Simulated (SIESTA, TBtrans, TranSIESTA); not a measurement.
# Transport through 7 atomic layers of CdS(001), S-terminated, between Ag(100) leads (relaxed at zero bias, lead layers held), part 2 of 3

A study of how the conductance of 7 atomic layers of CdS(001), S-terminated, between Ag(100) leads (relaxed at zero bias, lead layers held) changes with the level of theory. The current runs along the third cell vector; the first and last atoms are layers of the leads.

SIESTA 5.4.2, TranSIESTA 5.4.2 and TBtrans 5.4.2; PBE, numerical atomic orbitals (DZP), PseudoDojo norm-conserving files converted to PSML; other levels are named step by step (the session's first sound run).

So far. Step 2 (Relaxing the channel): The path lists 6 of the run's 7 geometries; the energy of the last one is missing from the table. From the first geometry to the last the energy changes by -0.235 eV. Step 3 (The electrode): SIESTA lists orbital radii in bohr. The longest on the lead's atoms, 6.90 bohr, is 3.65 Å, so two such orbitals overlap up to 7.30 Å; the nearest atoms of layers two apart are 10.58 Å apart. The projectors of the pseudopotentials let the Hamiltonian reach a little farther than the overlap.

## Step 4: Self-consistent junction, 0 V

This step: PBE, numerical atomic orbitals (DZP), PseudoDojo norm-conserving files converted to PSML; open system by non-equilibrium Green functions (TranSIESTA 5.4.2).

System of this step: 7 atomic layers of CdS(001), S-terminated, between Ag(100) leads as built, then relaxed. The cell holds 33 atoms: 26 Ag, 4 S and 3 Cd. Its edges and angles: a = 4.150 Å, b = 4.150 Å, c = 36.972 Å, α = 90.0°, β = 90.0°, γ = 90.0°. Regions: left electrode layer, 8 atoms (8 Ag); scattering region, 17 atoms (10 Ag, 4 S and 3 Cd); right electrode layer, 8 atoms (8 Ag). The structure's axis is c.

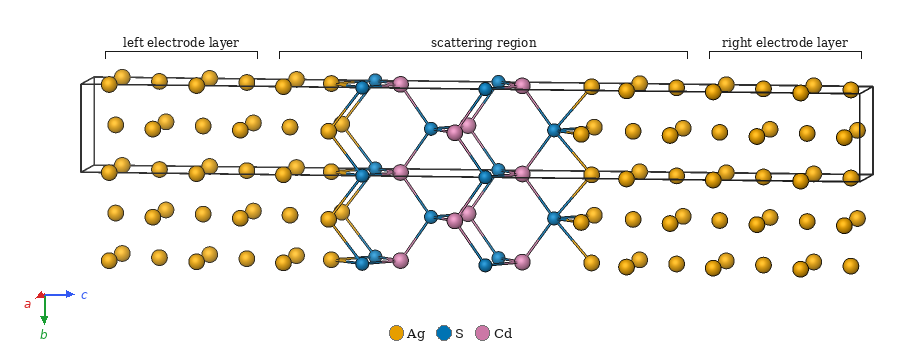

The cell of this step (silver orange, sulfur blue, cadmium pink). 1×2×1 cells are drawn. Some periodic images of atoms are drawn too.

The scattering region is made self-consistent with the leads attached; the density comes from a contour in the complex plane, and the charge is free to flow in or out.

File DEV.fdf:

```
SystemLabel DEV
NumberOfAtoms 33
NumberOfSpecies 3
%block ChemicalSpeciesLabel
  1 47 Ag
  2 16 S
  3 48 Cd
%endblock ChemicalSpeciesLabel
LatticeConstant 1.0 Ang
%block LatticeVectors
  4.150000 0.000000 0.000000
  0.000000 4.150000 0.000000
  0.000000 0.000000 36.972316
%endblock LatticeVectors
AtomicCoordinatesFormat Ang
%block AtomicCoordinatesAndAtomicSpecies
  0.000000 0.000000 1.037500 1
  2.075000 2.075000 1.037500 1
  2.075000 0.000000 3.112500 1
  0.000000 2.075000 3.112500 1
  0.000000 0.000000 5.187500 1
  2.075000 2.075000 5.187500 1
  2.075000 0.000000 7.262500 1
  0.000000 2.075000 7.262500 1
  -0.000000 0.000000 9.308932 1
  2.075000 2.075000 9.309625 1
  2.075000 -0.000000 11.270826 1
  -0.000000 2.075000 11.455476 1
  -0.000000 -0.000000 13.049469 2
  2.075000 0.000000 14.558235 3
  2.075000 2.075000 16.003051 2
  -0.000000 2.075000 17.448059 3
  0.000000 0.000000 18.895066 2
  2.075000 -0.000000 20.338883 3
  2.075000 2.075000 21.847776 2
  2.075000 -0.000000 23.628191 1
  -0.000000 2.075000 23.445050 1
  0.000000 -0.000000 25.595413 1
  2.075000 2.075000 25.596238 1
  2.075000 0.000000 27.661625 1
  0.000000 2.075000 27.662085 1
  0.000000 0.000000 29.709816 1
  2.075000 2.075000 29.709816 1
  2.075000 0.000000 31.784816 1
  0.000000 2.075000 31.784816 1
  0.000000 0.000000 33.859816 1
  2.075000 2.075000 33.859816 1
  2.075000 0.000000 35.934816 1
  0.000000 2.075000 35.934816 1
%endblock AtomicCoordinatesAndAtomicSpecies
XC.Functional GGA
XC.Authors PBE
PAO.BasisSize DZP
PAO.EnergyShift 0.01 Ry
PAO.SplitNorm 0.15
Mesh.Cutoff 300 Ry
ElectronicTemperature 300 K
Spin non-polarized
MaxSCFIterations 200
SCF.MustConverge true
SCF.DM.Tolerance 0.002
SCF.H.Tolerance 0.03 eV
TS.SCF.DM.Tolerance 0.0001
TS.SCF.H.Tolerance 2.205e-04 Ry
SCF.Mixer.Method Pulay
SCF.Mixer.Weight 0.05
SCF.Mixer.History 10
WriteMullikenPop 1
%block kgrid.MonkhorstPack
  6 0 0 0.0
  0 6 0 0.0
  0 0 2 0.0
%endblock kgrid.MonkhorstPack
%block TS.Elecs
  Left
  Right
%endblock TS.Elecs
%block TS.Elec.Left
  HS ELEC.TSHS
  DM-init bulk
  chemical-potential Left
  semi-inf-direction -A3
  electrode-position 1
  bulk true
  Eta 0.0001 eV
  Out-of-core true
  tbt.Out-of-core false
%endblock TS.Elec.Left
%block TS.Elec.Right
  HS ELEC.TSHS
  DM-init bulk
  chemical-potential Right
  semi-inf-direction +A3
  electrode-position end -1
  bulk true
  Eta 0.0001 eV
  Out-of-core true
  tbt.Out-of-core false
%endblock TS.Elec.Right
%block TS.ChemPots
  Left
  Right
%endblock TS.ChemPots
%block TS.ChemPot.Left
  mu V/2
  contour.eq
    begin
      C-Left
      T-Left
    end
%endblock TS.ChemPot.Left
%block TS.Contour.C-Left
  part circle
  from -130.0 eV + V/2 to -10 kT + V/2
  points 40
  method g-legendre
%endblock TS.Contour.C-Left
%block TS.Contour.T-Left
  part tail
  from prev to inf
  points 10
  method g-fermi
%endblock TS.Contour.T-Left
%block TS.ChemPot.Right
  mu -V/2
  contour.eq
    begin
      C-Right
      T-Right
    end
%endblock TS.ChemPot.Right
%block TS.Contour.C-Right
  part circle
  from -130.0 eV - V/2 to -10 kT - V/2
  points 40
  method g-legendre
%endblock TS.Contour.C-Right
%block TS.Contour.T-Right
  part tail
  from prev to inf
  points 10
  method g-fermi
%endblock TS.Contour.T-Right
TS.Elecs.Neglect.Principal true
TS.Contours.Eq.Pole 2.5 eV
%block TS.Contours.nEq
  neq
%endblock TS.Contours.nEq
%block TS.Contour.nEq.neq
  part line
  from -|V|/2 - 5 kT to |V|/2 + 5 kT
  delta 0.02 eV
  method mid-rule
%endblock TS.Contour.nEq.neq
Diag.ParallelOverK true
SaveElectrostaticPotential true
DM.UseSaveDM true
SolutionMethod transiesta
TS.Voltage 0 eV
TS.SCF.dQ.Converge false
TS.Contours.nEq.Eta 0.005 eV
```

On the command line:

```
$ OMP_NUM_THREADS=1 mpirun -n 4 siesta DEV.fdf > dzp.scf0.out
```

What it wrote:

```text
[set-up: chosen lines alone; mixer, timer, moment and ruler lines and repeats of a warning are left out throughout]
                           *  WELCOME TO SIESTA  *
reinit: Reading from file DEV.fdf
reinit: System Label: DEV
Semicore shell(s) with  8 electrons included in the valence for Ag
Semicore shell(s) with  8 electrons included in the valence for Cd
# WARNING: This information might be incomplete!
siesta: System type = bulk
initatomlists: Number of atoms, orbitals, and projectors:     33   603   594
redata: Spin configuration                          = none
redata: Mesh Cutoff                                 =   300.0000 Ry
redata: Max. number of SCF Iter                     =      200
Total number of electrons:   578.000000
siesta: k-grid: Number of k-points = 46
Electrode: Left has very few k-points in the semi-infinite direction, at least 20 is recommended.
ts: Voltage                                         =    0.0000 Volts
ts: Electronic temperature                          =  300.000000 K
ts: Solution method                                 =    BTD
ts:           >> Electrodes <<
ts: >> Left
ts:   Semi-infinite direction for electrode         = negative wrt. E3
ts:   Chemical shift                                =    0.000000 eV
ts:   Electronic temperature                        =  300.000000 K
ts:   Bulk H, S in electrode region                 =    T
ts: >> Right
ts:   Semi-infinite direction for electrode         = positive wrt. E3
ts:   Chemical shift                                =    0.000000 eV
ts:   Electronic temperature                        =  300.000000 K
ts:   Bulk H, S in electrode region                 =    T
ts:            >> Residual contour <<
ts:    Number of poles                              =   16
ts:          >> Equilibrium contour <<
 Left principal cell is perfect!
 Right principal cell is perfect!
Attempting to read DM, EDM from TSDE file... Failed...
Attempting to read DM from file... Failed...
transiesta: Initialization run using siesta
InitMesh: MESH = 48 x 48 x 400 = 921600
InitMesh: Mesh cutoff (required, used) =   300.000   323.496 Ry
[...]
iscf     Eharris(eV)        E_KS(eV)     FreeEng(eV)     dDmax    Ef(eV) dHmax(eV)
   scf:    1  -124483.449603  -124940.451076  -124940.471356  1.551238 -0.476545106.033475
   scf:    2  -122328.284838  -124270.334807  -124270.368147  0.720343  1.145770322.505662
   scf:    3  -125203.361395  -125065.557196  -125065.577198  0.527011 -0.620494 37.620339
   scf:    4  -125120.051047  -125094.929994  -125094.948564  0.200527 -0.973167 40.522039
   scf:    5  -125103.872499  -125100.394910  -125100.412882  0.038389 -1.049834 35.740705
   scf:    6  -125170.906042  -125143.227216  -125143.252030  0.457211 -2.000950 37.933733
   scf:    7  -125162.372572  -125155.776680  -125155.799999  0.198426 -2.556072 14.859486
   scf:    8  -125156.842137  -125157.119199  -125157.140299  0.030696 -2.717331  2.182586
   scf:    9  -125156.158487  -125156.772549  -125156.792843  0.013883 -2.780899  8.506240
   scf:   10  -125157.343279  -125157.121564  -125157.143353  0.012983 -2.763345  4.110625
   scf:   11  -125157.043891  -125157.198358  -125157.220458  0.016542 -2.723304  2.242180
   scf:   12  -125157.237928  -125157.231684  -125157.253935  0.007962 -2.738021  0.359683
   scf:   13  -125157.223942  -125157.230228  -125157.252723  0.011497 -2.752878  0.556712
   scf:   14  -125157.235930  -125157.235095  -125157.257536  0.002564 -2.759093  0.098532
   scf:   15  -125157.232935  -125157.234567  -125157.257070  0.003911 -2.763524  0.315064
   scf:   16  -125157.236229  -125157.235646  -125157.258215  0.002428 -2.770159  0.074976
   scf:   17  -125157.235768  -125157.235778  -125157.258385  0.001104 -2.773409  0.033461
   scf:   18  -125157.235825  -125157.235804  -125157.258436  0.000918 -2.774543  0.028026
SCF Convergence by DM+H criterion
max |DM_out - DM_in|         :     0.0009178026
max |H_out - H_in|      (eV) :     0.0280264841
SCF cycle converged after 18 iterations
[...]
*  WELCOME TO TRANSIESTA  *
[...]
transiesta: Initializing bulk DM in electrodes.
[...]
transiesta: Charge distribution, target =    578.00000
Total charge                  [Q]  :    577.99918
Device                        [D]  :    273.30635
Left                          [E1] :   151.30580
Left                 / device [C1] :     0.66117
Right                         [E2] :   151.30580
Right                / device [C2] :     0.72586
Other                         [O]  :      0.69420
Excess charge                [dQ]  : -8.16892E-04
ts-q:         D        E1        C1        E2        C2         dQ
ts-q:   273.699   151.306     1.098   151.306     1.121  0.122E+01
[...]
iscf     Eharris(eV)        E_KS(eV)     FreeEng(eV)     dDmax    Ef(eV) dHmax(eV)
ts-scf:    1  -147374.467994  -147370.040523  -147370.040523  0.206939 -2.774543  9.008951
ts-q:   273.811   151.306    -0.654   151.306    -1.483 -0.302E+01
ts-scf:    2  -147078.546143  -147258.491399  -147258.491399  0.508692 -2.774543 35.262267
ts-q:   273.451   151.306     0.138   151.306     1.055 -0.514E-01
[... further lines left out ...]
ts-q:   273.278   151.306     0.802   151.306     0.835  0.221E+00
ts-scf:   12  -147363.096631  -147362.665597  -147362.665597  0.006424 -2.774543  1.819096
ts-q:   273.271   151.306     0.793   151.306     0.818  0.188E+00
ts-scf:   13  -147361.634164  -147362.156333  -147362.156333  0.003853 -2.774543  1.389235
ts-q:   273.260   151.306     0.781   151.306     0.800  0.147E+00
ts-scf:   14  -147361.015811  -147361.594703  -147361.594703  0.004376 -2.774543  0.938394
ts-q:   273.263   151.306     0.793   151.306     0.801  0.162E+00
ts-scf:   15  -147362.118710  -147361.856060  -147361.856060  0.002452 -2.774543  1.337468
ts-q:   273.213   151.306     0.706   151.306     0.731 -0.439E-01
ts-scf:   16  -147355.508115  -147358.789860  -147358.789860  0.019079 -2.774543  0.602819
ts-q:   273.207   151.306     0.696   151.306     0.719 -0.726E-01
ts-scf:   17  -147357.884386  -147358.344004  -147358.344004  0.002277 -2.774543  0.747543
ts-q:   273.220   151.306     0.717   151.306     0.745 -0.123E-01
ts-scf:   18  -147360.271942  -147359.302957  -147359.302957  0.004829 -2.774543  0.419084
ts-q:   273.228   151.306     0.736   151.306     0.749  0.176E-01
ts-scf:   19  -147360.141463  -147359.720048  -147359.720048  0.003581 -2.774543  0.161054
ts-q:   273.227   151.306     0.730   151.306     0.752  0.151E-01
ts-scf:   20  -147359.656270  -147359.689222  -147359.689222  0.000971 -2.774543  0.087828
ts-q:   273.228   151.306     0.732   151.306     0.750  0.155E-01
ts-scf:   21  -147359.672953  -147359.681136  -147359.681136  0.000687 -2.774543  0.014891
ts-q:   273.228   151.306     0.732   151.306     0.750  0.157E-01
ts-scf:   22  -147359.696612  -147359.688844  -147359.688844  0.000046 -2.774543  0.005070
ts-q:   273.228   151.306     0.732   151.306     0.750  0.157E-01
ts-scf:   23  -147359.699009  -147359.693923  -147359.693923  0.000055 -2.774543  0.001539
SCF Convergence by DM+H criterion
max |DM_out - DM_in|         :     0.0000546869
max |H_out - H_in|      (eV) :     0.0015392441
     Q(TS) - Q(dev)          :     0.0156877816
SCF cycle converged after 23 iterations
[...]
siesta: E_KS(eV) =          -125156.3548
[...]
Max    1.710791    constrained
[...]
Max    1.462663    constrained
[...]
transiesta: Charge distribution, target =    578.00000
Total charge                  [Q]  :    578.01569
Device                        [D]  :    273.22770
Left                          [E1] :   151.30580
Left                 / device [C1] :     0.73185
Right                         [E2] :   151.30580
Right                / device [C2] :     0.75034
Other                         [O]  :      0.69420
Excess charge                [dQ]  :  1.56878E-02
[...]
siesta: Final energy (eV):
siesta:  Band Struct. =  -18391.060186
siesta:       Kinetic =   42935.314887
siesta:       Hartree =  115964.085147
siesta:         Edftu =       0.000000
siesta:       Eso     =       0.000000
siesta:    Ext. field =       0.000000
siesta:         Exch. =  -17671.231106
siesta:         Corr. =   -1033.466486
siesta:     Bulk bias =       0.000000
siesta:   Exch.-corr. =  -18704.697592
siesta:  Ion-electron = -277489.829852
siesta:       Ion-ion =   12138.772596
siesta:       Ekinion =       0.000000
siesta: D3 dispersion =       0.000000
siesta:         Total = -125156.354815
ts:         E-dN  =       0.000000
ts:     Band Stru =   -8557.205980
ts:       Kinetic =   19884.961403
ts:      Ion-elec = -276642.815476
ts:         Total = -147359.693923
siesta:         Fermi =      -2.774543
[...]
WARNING: BASIS_ENTHALPY and BASIS_HARRIS_ENTHALPY files are deprecated. They will be removed in future releases.
[...]
Job completed
Job completed
```

Run time: 9.6 min. Hardware: 4 MPI ranks of Arm Neoverse V2, shared host; peak memory 1.3 GiB.

Numbers from this step:

```yaml
orbitals: 603
excess_charge_of_the_open_region: 0.0157 e
```

The open region is not held to a fixed charge; it ends 0.016 electron over neutrality, which is small.

## Step 5: T(E) at 0 V

This step: PBE, numerical atomic orbitals (DZP), PseudoDojo norm-conserving files converted to PSML; open system by non-equilibrium Green functions (TBtrans 5.4.2).

T(E) comes from the Green function of the saved Hamiltonian with both leads attached, energy by energy.

File TBT.fdf:

```
TS.Voltage 0 eV
%block TBT.k
  12 0 0 0.0
  0 12 0 0.0
  0 0 1 0.0
%endblock TBT.k
%block TBT.Contour.line
  from -0.62 eV to 0.62 eV
  delta 0.04 eV
  method mid-rule
%endblock TBT.Contour.line
TBT.T.Bulk true
TBT.DOS.Gf true
TBT.T.Eig 0
TBT.Elecs.Eta 0.0001 eV
%include DEV.fdf
```

On the command line:

```
$ OMP_NUM_THREADS=1 mpirun -n 4 tbtrans TBT.fdf > dzp.tbt0.out
```

What it wrote:

```text
[set-up: chosen lines alone; mixer, timer, moment and ruler lines and repeats of a warning are left out throughout]
                           *  WELCOME TO TBtrans  *
reinit: Reading from file TBT.fdf
reinit: System Label: DEV
tbt: Number of transport k-points = 74
tbt: Electronic temperature (reference)             =  300.0000 K
tbt: No applied bias
tbt:           >> Electrodes <<
tbt: >> Left
tbt:   Chemical shift                               =    0.000000 eV
tbt:   Electronic temperature                       =  300.000000 K
tbt:   Electrode self-energy imaginary Eta          =  0.1000E-03 eV
tbt: >> Right
tbt:   Chemical shift                               =    0.000000 eV
tbt:   Electronic temperature                       =  300.000000 K
tbt:   Electrode self-energy imaginary Eta          =  0.1000E-03 eV
ts:              >> TBtrans contour <<
 Left principal cell is perfect!
 Right principal cell is perfect!
Region (17): [A]-device
  [ 9 -- 25 ]
  [ 1 -- 8 ]
  [ 9 -- 14 ]
  [ 26 -- 33 ]
  [ 19 -- 25 ]
Region (4): [TRI] device region
tbt: [memory] sum of electrode and sparse: 11.210 MB
tbt: Estimated file size of DEV.TBT.nc: 5.312 MB
[...]
Currents (ensure entire Fermi function window):
Left -> Right, V [V] / I [A]:  0.00000     V /  0.00000     A
Left -> Right, V [V] / P [W]:  0.00000     V /  0.00000     W
```

It took 4.1 min on 4 MPI ranks; peak memory 0.22 GiB.

Numbers from this step:

* transmission at the Fermi level: 0.009036
* open channels of the lead: 1.840
* conductance: 0.009069 G₀
* conductance per area: 4.08e12 S/m²
* thermopower: -5.040 μV/K

One spin. Transmission against energy, zero at the Fermi level:

```tsv
energy (eV)	transmission
-0.600	0.00955
-0.520	0.00896
-0.400	0.00843
-0.320	0.00828
-0.240	0.00826
-0.120	0.00848
-0.040	0.00881
0.000	0.00904
0.040	0.00930
0.120	0.00999
0.240	0.0117
0.320	0.0133
0.400	0.0155
0.520	0.0199
0.600	0.0240
```

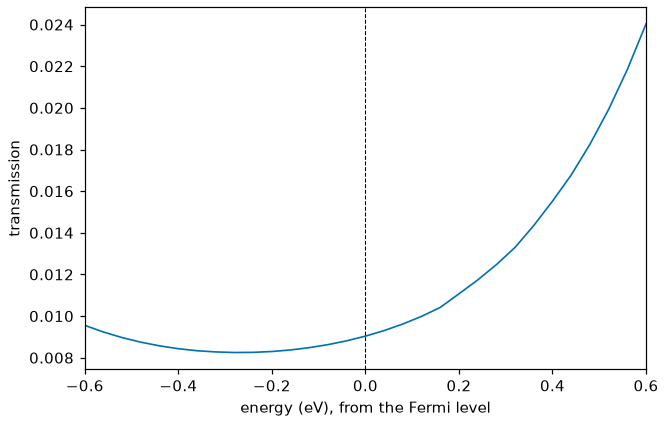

Transmission, plotted against energy.

At the mean Fermi level; k in fractions of b1, b2. Transmission by k, the first 40 of 74 rows:

```tsv
k1	k2	weight	t
-0.4167	0	0.01389	0.01823
-0.3333	0	0.01389	0.01533
-0.25	0	0.01389	0.01322
-0.1667	0	0.01389	0.003243
-0.08333	0	0.01389	0.1044
0	0	0.006944	0.2743
0.5	0	0.006944	0.01852
-0.4167	0.08333	0.01389	0.008786
-0.3333	0.08333	0.01389	0.007629
-0.25	0.08333	0.01389	0.005466
-0.1667	0.08333	0.01389	2.93e-4
-0.08333	0.08333	0.01389	0.03337
0	0.08333	0.01389	0.1041
0.08333	0.08333	0.01389	0.03337
0.1667	0.08333	0.01389	2.93e-4
0.25	0.08333	0.01389	0.005466
0.3333	0.08333	0.01389	0.007629
0.4167	0.08333	0.01389	0.008786
0.5	0.08333	0.01389	0.008615
-0.4167	0.1667	0.01389	8.76e-4
-0.3333	0.1667	0.01389	8.26e-4
-0.25	0.1667	0.01389	4.73e-4
-0.1667	0.1667	0.01389	2.40e-4
-0.08333	0.1667	0.01389	2.95e-4
0	0.1667	0.01389	0.003284
0.08333	0.1667	0.01389	2.95e-4
0.1667	0.1667	0.01389	2.40e-4
0.25	0.1667	0.01389	4.73e-4
0.3333	0.1667	0.01389	8.26e-4
0.4167	0.1667	0.01389	8.76e-4
0.5	0.1667	0.01389	7.34e-4
-0.4167	0.25	0.01389	1.23e-4
-0.3333	0.25	0.01389	1.67e-4
-0.25	0.25	0.01389	5.92e-5
-0.1667	0.25	0.01389	4.94e-4
-0.08333	0.25	0.01389	0.005436
0	0.25	0.01389	0.01309
0.08333	0.25	0.01389	0.005436
0.1667	0.25	0.01389	4.94e-4
0.25	0.25	0.01389	5.92e-5
```

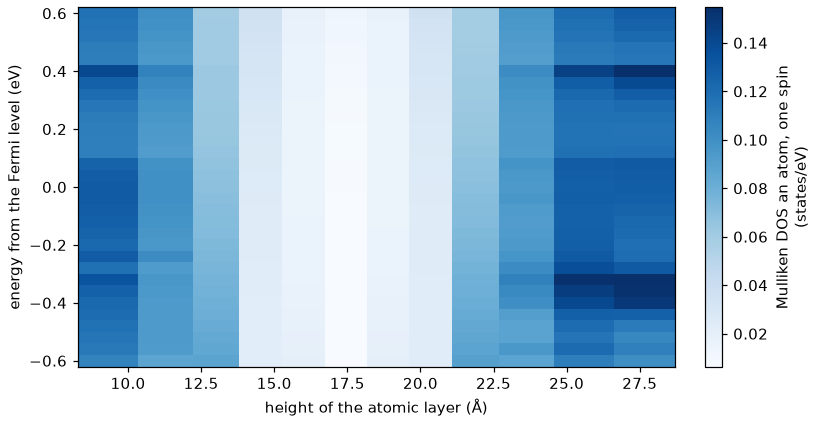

Mulliken DOS an atom, one spin over height of the atomic layer and energy from the Fermi level.

One spin. Open channels of the lead against energy, zero at the Fermi level:

```tsv
energy (eV)	open channels of the lead
-0.600	1.67
-0.480	1.76
-0.320	1.81
-0.200	1.84
-0.080	1.84
0.000	1.84
0.080	1.84
0.200	1.81
0.320	1.92
0.480	1.87
0.600	1.92
```

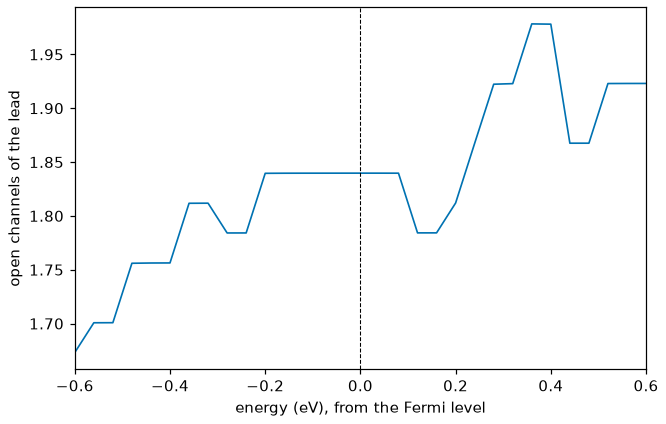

Open channels of the lead against energy.

One spin; device region. Density of states, device against energy, zero at the Fermi level; read off at these points:

```tsv
energy (eV)	density of states, device (states/eV)
-0.600	1.26
-0.560	1.33
-0.480	1.32
-0.320	1.55
-0.200	1.35
-0.080	1.37
0.000	1.39
0.040	1.39
0.080	1.39
0.200	1.28
0.320	1.36
0.400	1.56
0.480	1.29
0.600	1.37
```

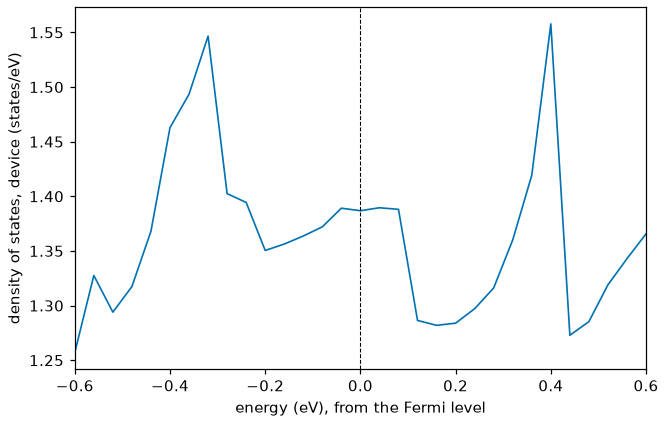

Density of states, device against energy.

The conductance is 0.00907 G0. The thermopower is negative, since T(E) rises through the Fermi level. By hand: With G0 = 2e²/h = 77.48 µS, G = 0.00907 × 77.48 µS = 0.703 µS, a resistance of 1.42 MΩ a cell. Mott's formula S = −(π²k²T/3e) d ln T/dE has the factor 7.33 µV/K × eV at 300 K; T(−0.05 eV) = 0.008766 and T(+0.05 eV) = 0.009382 give a slope of 0.679 per eV and S ≈ -4.98 µV/K, against -5.04 from the full integral. Per area that is a resistance of 0.245 Ω µm². The largest transmission lies at normal incidence, 0.27.

## Step 6: The junction at zero bias, case periodic cell

This step: PBE, numerical atomic orbitals (DZP), PseudoDojo norm-conserving files converted to PSML; periodic run of the junction (SIESTA 5.4.2).

Changed here: periodic cell. A periodic run needs no contour and no self-energies in its cycle; at zero bias it agrees with the open one where the leads screen well.

DEV.fdf, as its differences from that of step 4:

```diff
@@ -60,6 +60,4 @@
 SCF.MustConverge true
-SCF.DM.Tolerance 0.002
-SCF.H.Tolerance 0.03 eV
-TS.SCF.DM.Tolerance 0.0001
-TS.SCF.H.Tolerance 2.205e-04 Ry
+SCF.DM.Tolerance 0.0001
+SCF.H.Tolerance 0.001 eV
 SCF.Mixer.Method Pulay
@@ -157,5 +155,3 @@
 DM.UseSaveDM true
-SolutionMethod transiesta
-TS.Voltage 0 eV
-TS.SCF.dQ.Converge false
-TS.Contours.nEq.Eta 0.005 eV
+SolutionMethod diagon
+TS.HS.Save true
```

On the command line:

```
$ OMP_NUM_THREADS=1 mpirun -n 4 siesta DEV.fdf > periodic.scf0.out
```

What it wrote:

```text
[...]
initatomlists: Number of atoms, orbitals, and projectors:     33   603   594
siesta: k-grid: Number of k-points = 46
Attempting to read DM from file... Failed...
InitMesh: MESH = 48 x 48 x 400 = 921600
[...]
iscf     Eharris(eV)        E_KS(eV)     FreeEng(eV)     dDmax    Ef(eV) dHmax(eV)
[...]
scf:   22  -125157.235818  -125157.235830  -125157.258573  0.000599 -2.409114  0.002626
   scf:   23  -125157.235831  -125157.235830  -125157.258573  0.000047 -2.409216  0.002106
   scf:   24  -125157.235836  -125157.235833  -125157.258574  0.000058 -2.409180  0.001328
   scf:   25  -125157.235835  -125157.235834  -125157.258574  0.000027 -2.409148  0.000959
[...]
SCF Convergence by DM+H criterion
max |DM_out - DM_in|         :     0.0000268498
max |H_out - H_in|      (eV) :     0.0009591584
SCF cycle converged after 25 iterations
siesta:         Total = -125157.235834
siesta:         Fermi =      -2.409148
Job completed
```

The job ended after 5.6 min (4 MPI ranks; peak memory 1.3 GiB).

Counted from each run's Fermi level, the end layer's on-site energies lie 0.021 eV from those of the bulk electrode, a small step on average.

[end of part 2 of 3]

[Logs are printed without paths, hosts, clocks, repeated set-up lines and the standing remarks that a program may print on its own settings, such as how far it seeks lower states.]

[Hosts, paths, dates, database ids (printed as entryN), source tags and the programs' standing remarks are cut or masked in the printed files.]

[The hand estimate by Mott's formula is printed only where it lies within 25 % of the full integral.]
